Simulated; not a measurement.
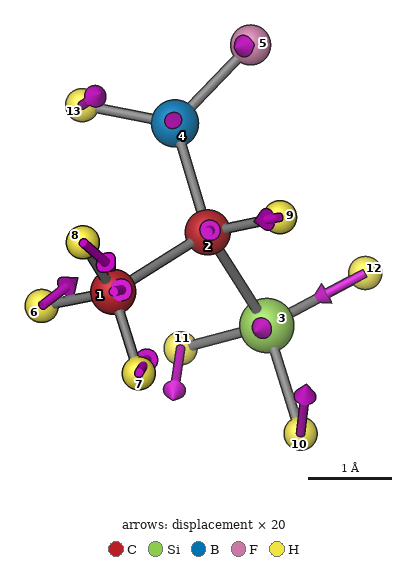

A relaxation of C₂H₈BFSi. The starting structure is drawn; purple arrows show the displacements, magnified 20 times. The two geometries are superimposed by the best rigid fit.

Style: ball-and-stick. Shown from a free direction.

The start comes from PBE-D4/def2-SVP.

These are results of RKS PBE0-D4/def2-TZVP, not measurements. (force threshold 0.005 eV/Å; at most 150 steps)

Question: What did the optimiser do to the structure, and how much energy did it gain?

Answer: H11 moves most after the best rigid fit: 0.058 Å. By element the largest moves are H 0.058 Å, C 0.029 Å, F 0.020 Å, Si 0.019 Å, B 0.013 Å. Some distances before and after: C2–Si3 1.919 → 1.895 Å, B4–H13 1.224 → 1.202 Å, Si3–H10 1.506 → 1.487 Å, Si3–H12 1.504 → 1.486 Å. Over 8 accepted moves (9 points after the start) the energy falls by 0.045 eV. Largest force component: 0.48 eV/Å at the start, 0.0036 eV/Å at the end. The line search rejected the trial step at point 2 of the run, counted from 0. The run took 30 s on 4 threads of Intel Xeon 6975P-C, with other jobs on the host.
